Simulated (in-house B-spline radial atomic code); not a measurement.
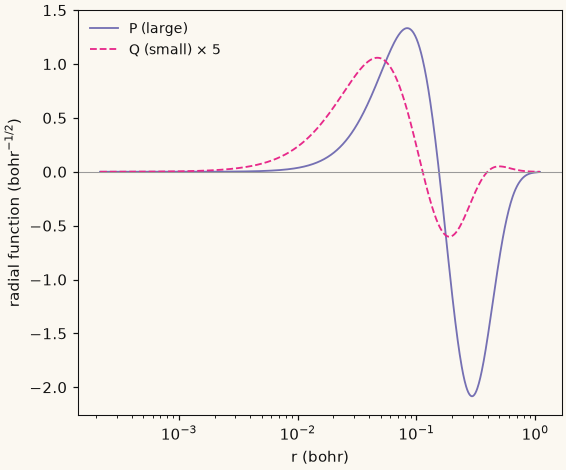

System: U⁵²⁺ (Z = 92, 40 electrons), configuration [Ne] 3s2 3p5 3d10 4s2 4p6 4d5 (3p1/2: 1, 3p3/2: 4, 4d3/2: 2, 4d5/2: 3). Method: Dirac-Hartree-Fock, average of configuration, Fermi nucleus, basis-set limit; computed with an in-house B-spline radial code.

The plot shows the large and small radial components of one occupied spinor.

**Which spinor (n, l, j) is it?**

It is 4d3/2. The spinor has κ = 2: the large component has l = 2 and 1 radial node (r = 0.155 bohr), the small one has l = 1. The small component carries 0.39 % of the norm; ⟨r⟩ = 0.302 bohr and the eigenvalue is −3096 eV. The nodes of P give n − l − 1 and its extent picks the shell; Q has as many nodes as P for κ < 0 and one more for κ > 0.

Time and hardware: the run behind this needed 0.32 s on one thread (processor not recorded).
